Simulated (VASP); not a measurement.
# The band structure of 1T-TiS₂ bilayer, by element

1T-TiS₂ bilayer, with a = 3.358 Å in the plane. Computed with PBE in VASP (a plane-wave cutoff of 350 eV and 12 × 12 × 1 k-points). The size of the dots shows how much of each state lies on each element, as shares of the weight projected on atoms.

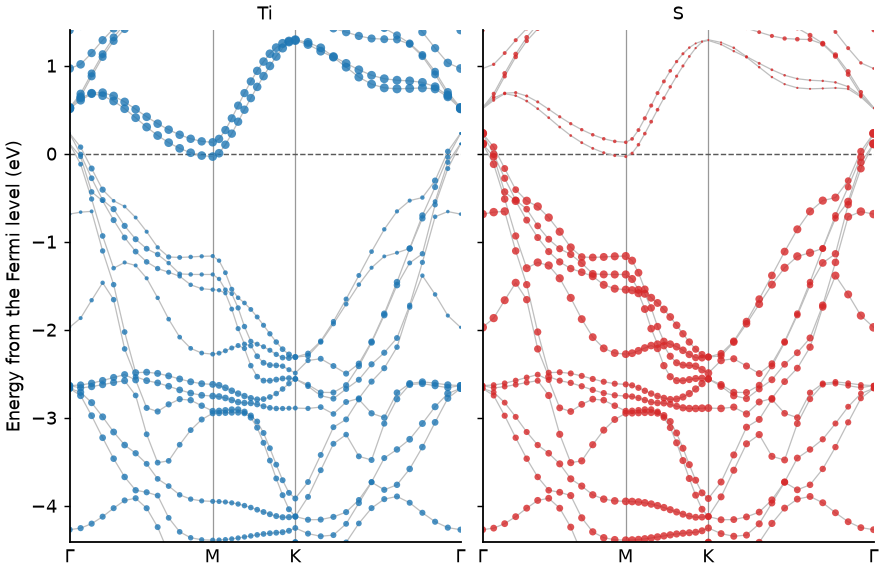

Within 0.3 eV of the Fermi level the states on these lines have 53 % of their weight on Ti and 47 % on S.

Cost of the run (VASP, SCF and bands, PBE+D3(BJ), TiS2, 6 atoms, k-mesh 12×12×1, cutoff 350 eV): 14 s of wall time on 4 MPI ranks of Intel Xeon 6975P-C (Granite Rapids), shared host.
